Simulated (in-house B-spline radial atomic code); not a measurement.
# Ar³⁺: excited configurations

Wanted: excitation energies of Ar³⁺ as differences of total energies (ΔSCF).

Method: non-relativistic Hartree-Fock, average of configuration, point nucleus, basis-set limit. Code: in-house B-spline radial atomic code version 1.

## (1) The system

* element: argon (Z = 18)
* charge: +3
* electrons: 15
* configuration: [Ne] 3s2 3p3
* Hamiltonian: non-relativistic
* nucleus: point

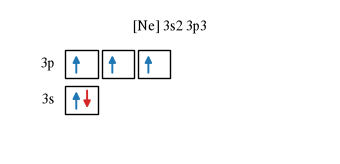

Outer shells as boxes.

The boxes draw the filling by Hund's rule, which heavy ions in jj coupling don't follow; these runs average over all states of the configuration.

Input settings:

```ini
Z = 18
electrons = 15.0
configuration = [Ne] 3s2 3p3
hamiltonian = nr
method = hf
spin_polarised = False
```

This reference run was done before. Its total energy is -523.746237 hartree, and its levels are (the highest eight at most):

```tsv
orbital	occupation	energy (eV)	<r> (bohr)
1s	2	-3277.27	0.08609
2s	2	-383.44	0.4113
2p	6	-308.46	0.3750
3s	2	-73.789	1.303
3p	3	-57.135	1.405
```

## (2) Run with [He] 2s2 2p5 3s1 3p3 4s1 4d1

Input settings:

```ini
Z = 18
electrons = 15.0
configuration = [He] 2s2 2p5 3s1 3p3 4s1 4d1
hamiltonian = nr
method = hf
spin_polarised = False
```

Results of the run (chosen fields of its result record, rounded):

```text
{
  "status": "converged",
  "scf [iteration, energy, orbital gradient]": [
    [1, -507.666549829, 0.493],
    [2, -510.496230543, 2.77],
    [3, -510.12889212, 0.376],
    [4, -510.425407241, 0.156],
    [5, -511.275769618, 0.264],
    [6, -511.288161468, 0.101],
    [7, -511.29720888, 0.0299],
    [8, -511.297766042, 0.0194],
    [9, -511.297951243, 0.00732],
    [10, -511.297982009, 0.0025],
    [11, -511.297985157, 0.000321],
    [12, -511.297985276, 6.54e-05],
    [13, -511.297985288, 1.1e-05],
    [14, -511.297985288, 5.35e-06],
    [15, -511.297985288, 7.19e-07],
    [16, -511.297985288, 1.04e-08]
  ],
  "energy [hartree]": {"total": -511.297985288, "kinetic": 511.297985143, "nuclear": -1176.57438585, "coulomb": 178.30593826, "exact_exchange": -24.3275228421},
  "orbitals [hartree, bohr; first row names the columns]": [
    ["name", "occ", "eps", "<r>"],
    ["1s", 2.0, -122.92898, 0.086002],
    ["2s", 2.0, -15.732038, 0.40437],
    ["2p", 5.0, -13.255989, 0.36194],
    ["3s", 1.0, -3.3897795, 1.1404],
    ["3p", 3.0, -2.782381, 1.2509],
    ["4s", 1.0, -1.2994016, 2.8421],
    ["4d", 1.0, -0.68127273, 3.734]
  ],
  "sum_r [bohr^k]": {"-1": 65.36524, "1": 14.25967, "2": 32.88101},
  "energy_minus_base [hartree]": 12.4482517
}
```

It took 0.13 s on 1 thread, shared host.

energy_minus_base is the energy less that of the reference run.

## (3) Configuration [Ne] 3s1 3p2 4d1 5s1

Input settings:

```ini
Z = 18
electrons = 15.0
configuration = [Ne] 3s1 3p2 4d1 5s1
hamiltonian = nr
method = hf
spin_polarised = False
```

Main fields:

```text
{
  "status": "converged",
  "scf [iteration, energy, orbital gradient]": [
    [1, -517.852586078, 0.302],
    [2, -519.814798812, 0.0816],
    [3, -519.888075656, 0.0318],
    [4, -519.899110419, 0.0134],
    [5, -519.901258441, 0.00284],
    [6, -519.901341247, 0.000371],
    [7, -519.901339287, 0.000444],
    [8, -519.901339509, 0.000106],
    [9, -519.901339527, 1.9e-05],
    [10, -519.901339528, 5.32e-06],
    [11, -519.901339528, 5.56e-07],
    [12, -519.901339528, 2.31e-08]
  ],
  "energy [hartree]": {"total": -519.901339528, "kinetic": 519.901339434, "nuclear": -1202.6610753, "coulomb": 189.800919728, "exact_exchange": -26.9425233904},
  "orbitals [hartree, bohr; first row names the columns]": [
    ["name", "occ", "eps", "<r>"],
    ["1s", 2.0, -121.48379, 0.086084],
    ["2s", 2.0, -15.034817, 0.41109],
    ["2p", 6.0, -12.300716, 0.37376],
    ["3s", 1.0, -3.3952928, 1.2394],
    ["3p", 2.0, -2.7434102, 1.3054],
    ["4d", 1.0, -0.72392881, 3.6592],
    ["5s", 1.0, -0.59539111, 5.3229]
  ],
  "sum_r [bohr^k]": {"-1": 66.8145, "1": 16.0692, "2": 54.12796},
  "energy_minus_base [hartree]": 3.84489747
}
```

Run time: 0.1 s. Hardware: 1 thread, shared host.

## (4) [Ne] 3s1 3p2 5p1 5f1

Input settings:

```ini
Z = 18
electrons = 15.0
configuration = [Ne] 3s1 3p2 5p1 5f1
hamiltonian = nr
method = hf
spin_polarised = False
```

Main fields:

```text
{
  "status": "converged",
  "scf [iteration, energy, orbital gradient]": [
    [1, -517.44157388, 0.302],
    [2, -519.404515745, 0.0767],
    [3, -519.454522665, 0.0304],
    [4, -519.463126509, 0.012],
    [5, -519.464961302, 0.00252],
    [6, -519.465025479, 8.68e-05],
    [7, -519.465025803, 7.89e-06],
    [8, -519.465025804, 2.68e-07],
    [9, -519.465025804, 3.06e-08]
  ],
  "energy [hartree]": {"total": -519.465025804, "kinetic": 519.465027706, "nuclear": -1199.68603306, "coulomb": 187.681632284, "exact_exchange": -26.9256527362},
  "orbitals [hartree, bohr; first row names the columns]": [
    ["name", "occ", "eps", "<r>"],
    ["1s", 2.0, -121.64571, 0.086086],
    ["2s", 2.0, -15.198775, 0.41102],
    ["2p", 6.0, -12.46595, 0.37361],
    ["3s", 1.0, -3.553971, 1.2297],
    ["3p", 2.0, -2.8816774, 1.2951],
    ["5p", 1.0, -0.54146172, 5.5658],
    ["5f", 1.0, -0.36559403, 6.7381]
  ],
  "sum_r [bohr^k]": {"-1": 66.64922, "1": 19.35962, "2": 93.36512},
  "energy_minus_base [hartree]": 4.28121119
}
```

It took 0.07 s on 1 thread, shared host.

## (5) Energies above the reference

| net move | configuration | energy above the reference (eV) | largest <r> (bohr) |
| --- | --- | --- | --- |
| 3p, 3s → 4d, 5s | [Ne] 3s1 3p2 4d1 5s1 | 104.62 | 5.32 |
| 3p, 3s → 5f, 5p | [Ne] 3s1 3p2 5p1 5f1 | 116.50 | 6.74 |
| 2p, 3s → 4d, 4s | [He] 2s2 2p5 3s1 3p3 4s1 4d1 | 338.73 | 3.73 |

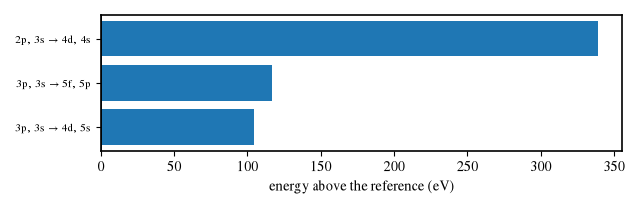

The configurations in order of energy, labelled by the net move of electrons.

The lowest of them is 3p, 3s → 4d, 5s at 104.62 eV and the highest 2p, 3s → 4d, 4s at 338.73 eV. 3 of them lie more than 2 % above the ionisation threshold that Koopmans' theorem gives (57.135 eV), where such states can decay by emitting an electron. Two partly filled shells share a symmetry and can mix in the average, which may lower the energy, for: 3p, 3s → 4d, 5s; 3p, 3s → 5f, 5p; 2p, 3s → 4d, 4s. These are averages over configurations, without correlation, not spectroscopic levels.
